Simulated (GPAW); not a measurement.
# Na chain with one C atom in line: current against bias, fitted and tested on a withheld row

System: Na chain with one C atom in line, 12 Na and 1 C in the cell. Cell as run: a = 9.000, b = 9.000, c = 40.588 Å, angles 90.0, 90.0, 90.0°, 13 atoms. From the study “The basis that the transmission of a Na chain with one C atom in line needs”.

Method: GPAW LCAO, PAW setups; Landauer transmission from Green's functions with principal layers (ASE), zero bias; GPAW LCAO, PAW setups; Landauer transmission from Green's functions with principal layers (ASE), zero bias (GPAW 26.7.0). Settings shared by all rows: DZP basis, PBE, grid spacing 0.2 Å, smearing width 0.1 eV, energies (-3, 3, 0.075) eV, broadening 0.0001 eV, 1×1×2 SCF mesh, 9 k-points along the leads, period 13.2 Å, temperature 300 K. The geometry was built from estimated bond lengths and not relaxed, so the numbers describe this model structure. The currents use the zero-bias T(E) throughout, which holds only while the bias is small against the distance to the nearest feature.

Current through one cell, from the zero-bias transmission. not self-consistent under bias; the bias window is split evenly.

The table, with one value held back:

```csv
bias (V),current (μA)
0.1,4.16
0.2,8.30
0.5,20.62
1,41.59
1.5,?
2,74.84
```

What current should the row at bias = 1.5 V hold? Fit a suitable law to the other rows.

**Law.** With a transmission fixed at zero bias and a window split evenly, the current is odd in the bias: the first term is the conductance and the next ones follow the change of the transmission across the window. In symbols, I = c1 V + c3 V³ + c5 V⁵, with current in μA.

**Fit.** Least squares on 5 rows gives c1 = 41.1389, c3 = 0.90241 and c5 = -0.45803.

```csv
bias (V),computed,fit,computed − fit
0.1,4.16,4.115,0.045
0.2,8.30,8.235,0.065
0.5,20.62,20.668,-0.048
1,41.59,41.583,0.007
2,74.84,74.840,0.000
```

In this fit the linear term is a conductance of 0.531 G₀ (G₀ = 77.48 μS).

**Prediction.** At bias = 1.5 V the law predicts 61.276 μA. The computed value is 64.66 μA, 3.384 above the prediction (5.5 % of it). The row lies between fitted rows, so this is an interpolation. The miss is 81 times the rms residual of the fit, 0.042.

So the prediction fails: the law follows the fitted rows but not this one.

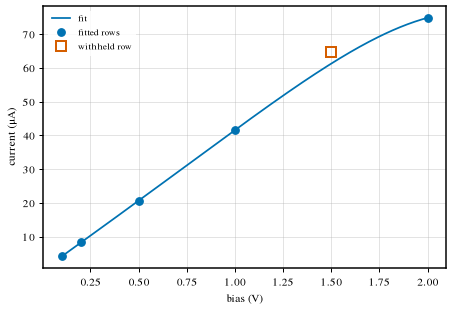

The rows, the fitted law and the withheld row.

The run (GPAW, transmission, PBE, LCAO, Na12C, 13 atoms, k-mesh 1×1×2, basis dzp, transverse mesh 1×1) took 64 s on 1 thread of AMD EPYC 9R45 (Zen 5), shared host.

[Logs are printed without paths, hosts, clocks, repeated set-up lines and the standing remarks that a program may print on its own settings, such as how far it seeks lower states.]

[Hosts, paths, dates, database ids (printed as entryN), source tags and the programs' standing remarks are cut or masked in the printed files.]
